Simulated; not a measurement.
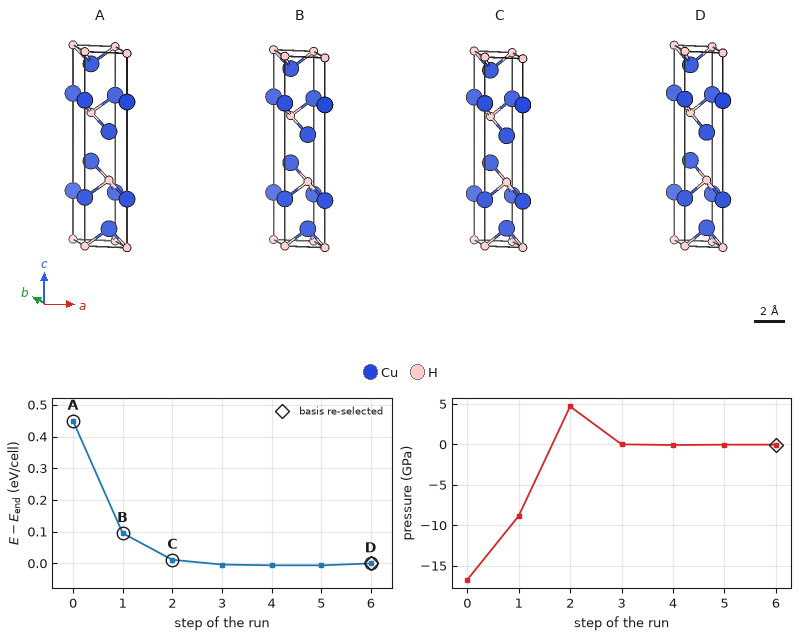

Frames of a relaxation of a crystal of Cu$_{2}$H (built on the cadmium chloride_166 type) (coarse preliminary run), marked on the history of the run. The picture is a ball-and-stick view of the conventional cell (3 times the calculation's cell), seen slightly off an axis. Lengths and directions refer to the drawn axes.

Case: cadmium chloride type (R-3m, No. 166).

Computed with DFT PBE, scalar-relativistic, plane waves, PAW. Settings: plane-wave cutoff 420 eV; k-point mesh 6 × 6 × 6; occupations gaussian; smearing width 0.1 eV; no spin polarisation; cell and atoms relaxed; force threshold 0.04 eV/Å; at most 70 steps.

Describe the path.

Over 5 accepted moves (6 points after the start) the energy falls by 0.449 eV per cell of the calculation. The largest force component goes from 0.18 to 0.00085 eV/Å. Pressure: −16.73 GPa at the start and −0.03 GPa at the end. At 1 point the geometry stayed and the basis and grid were re-selected for the new cell (energy shift of 6.1 meV per cell of the calculation at most each time). The largest moves relative to the cell, 0.062 Å, are those of Cu atoms. H stays in place. The drawn cell changes as follows: a = b 2.925 → 2.639 Å (−9.8 %), c 13.250 → 13.275 Å (+0.2 %); the volume changes by −18.4 %. Among the contacts that change: Cu–Cu 2.925 → 2.639 Å, Cu–Cu 2.780 → 2.585 Å, Cu–H 2.018 → 1.920 Å. Among the angles between lasting bonds that change: H–Cu–H 92.9° → 86.8°, Cu–H–Cu 92.9° → 86.8°, Cu–H–Cu 87.1° → 93.2°. The space group stays R-3m (No. 166). The run took 11 s on 1 thread of Intel(R) Xeon(R) Platinum 8375C CPU @ 2.90GHz (Ice Lake), on a shared host, peak memory 0.37 GiB. Energy changes below include the shifts from bases selected anew. From step 0 to 1: Cu atoms move most (0.02 Å), volume −11.8 %, energy −0.354 eV per cell of the calculation. From step 1 to 2: Cu atoms move most (0.04 Å), volume −10.5 %, energy −84.0 meV per cell of the calculation. From step 2 to 6: volume +3.3 %, energy −11.4 meV per cell of the calculation.

```csv
step,"E − E(0), meV/atom","largest force component, eV/Å","pressure, GPa","volume, Å³/atom",note
0,0.00,0.1839,-16.73,10.906,
1,-118.01,0.1947,-8.84,9.621,
2,-146.02,0.1261,4.70,8.614,
3,-151.00,0.0527,0.01,8.892,
4,-151.81,0.0185,-0.07,8.898,
5,-151.85,0.0002,-0.03,8.895,
6,-149.81,0.0009,-0.03,8.895,"same geometry, new basis"
```
